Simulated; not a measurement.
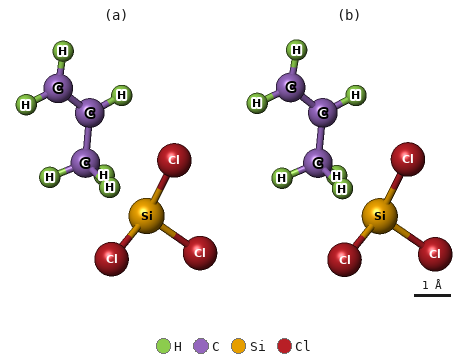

The structure of C3H6Cl3Si (multiplicity 2) before (left) and after (right) a constrained relaxation, at one scale.

A ball-and-stick model, seen from a free direction.

The reaction that was planned forms H1–Si5 and breaks H1–C2 (atoms numbered from 1 in input order).

All numbers below come from UKS PBE0-D4/def2-SVP.

Input
```yaml
crystal:
  periodic: [false, false, false]
  atoms:
    - {symbol: H, position_ang: [-0.454800, 0.687900, 0.308400]}
    - {symbol: C, position_ang: [-1.171500, -0.475600, 0.022100]}
    - {symbol: C, position_ang: [-0.203800, -1.533700, -0.124700]}
    - {symbol: C, position_ang: [0.345300, -1.891300, -1.290000]}
    - {symbol: Si, position_ang: [0.607600, 2.152600, 0.797500]}
    - {symbol: Cl, position_ang: [2.475400, 1.384500, 0.943400]}
    - {symbol: Cl, position_ang: [0.630000, 3.712000, -0.497100]}
    - {symbol: Cl, position_ang: [0.020400, 2.820600, 2.615700]}
    - {symbol: H, position_ang: [-1.813400, -0.540100, 0.890700]}
    - {symbol: H, position_ang: [-1.698400, -0.201600, -0.883300]}
    - {symbol: H, position_ang: [0.123500, -2.021800, 0.785500]}
    - {symbol: H, position_ang: [0.060200, -1.418600, -2.214600]}
    - {symbol: H, position_ang: [1.079700, -2.674800, -1.353700]}
basis:
  gaussian: {orbitals: def2-SVP}
magnetization: {spin_polarized: true, initial_magnetization: 1}
hamiltonian: {xc: pbe0, dispersion: d4}
relax: {f_tol: 0.08, max_steps: 120, escape_saddle: false, constraints: [{distance: [0, 4]}, {distance: [0, 1]}]}
```

Launched with:
```bash
dft run in.yaml --threads 4 --pin off --events-out ev --progress --plain --max-ram 66560MiB --backend cpu
```

**Summarise the run.**

Over 3 geometry steps the energy falls by 0.084 eV. Largest force component left free by the constraints: 0.76 eV/Å at the start, 0.034 eV/Å at the end. H12 moves most after the best rigid fit: 0.082 Å. Largest moves by element: H 0.082 Å, Cl 0.072 Å, C 0.033 Å, Si 0.026 Å. Among the contacts that change: Si5–Cl8 2.024 → 2.066 Å, Si5–Cl6 2.025 → 2.064 Å, Si5–Cl7 2.027 → 2.065 Å, C4–H13 1.076 → 1.094 Å.

Timing: a run of the PBE0-D4/def2-SVP calculation behind this (13 atoms in its input) took 71 s of wall time on 4 threads of AMD EPYC 7R13. The host was shared with other jobs. The program was a development build.
